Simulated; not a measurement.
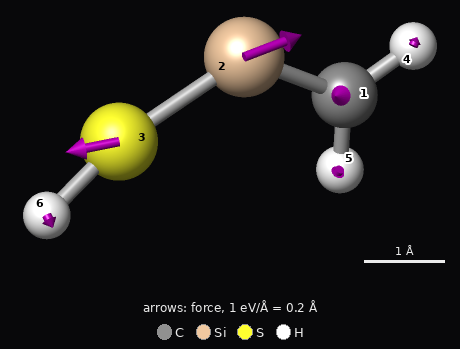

Starting geometry of CH3SSi (multiplicity 2) with the computed forces as purple arrows. A ball-and-stick model, seen at a tilt.

The calculation used UKS PBE-D4/def2-SVP.

Input file:
```yaml
crystal:
  periodic: [false, false, false]
  atoms:
    - {symbol: C, position_ang: [-0.722199, -0.102868, -0.658759]}
    - {symbol: Si, position_ang: [0.590006, 0.156959, 0.544163]}
    - {symbol: S, position_ang: [1.642802, -1.269861, 1.370463]}
    - {symbol: H, position_ang: [-1.288278, 0.714366, -1.096360]}
    - {symbol: H, position_ang: [-0.994184, -1.099564, -0.990167]}
    - {symbol: H, position_ang: [2.456474, -2.314352, 1.681234]}
basis:
  gaussian: {orbitals: def2-SVP}
magnetization: {spin_polarized: true, initial_magnetization: 1}
hamiltonian: {xc: pbe, dispersion: d4}
relax: {f_tol: 0.03, max_steps: 250}
```

Run as
```bash
dft run in.yaml --threads 2 --pin off --events-out ev --progress --plain --max-ram 4352MiB
```

Question: What follows when this structure is relaxed?

Answer: It isn't relaxed: the largest force vector, on Si2, is 4.20 eV/Å. The final displacements have little in common with the starting forces (cosine between the two patterns 0.15). The energy falls by 41.9 kcal/mol in 12 geometry steps. Largest force component: 2.7 eV/Å at the start, 0.015 eV/Å at the end. The largest move after the best rigid fit is that of H6, 1.40 Å. By element the largest moves are H 1.40 Å, Si 0.53 Å, C 0.38 Å, S 0.32 Å. Among the contacts that change: Si2–S3 1.956 → 2.179 Å, C1–H5 1.085 → 1.109 Å, C1–Si2 1.799 → 1.821 Å, C1–H4 1.086 → 1.107 Å. Bond angles that change, for instance: Si2–S3–H6 168.1° → 99.2°, C1–Si2–S3 124.7° → 104.3°, H4–C1–H5 115.9° → 113.1°. Among other motions, groups turn about C1–Si2 by about 35°. The run took 14 s on 2 threads of Intel Xeon 6975P-C (shared host).
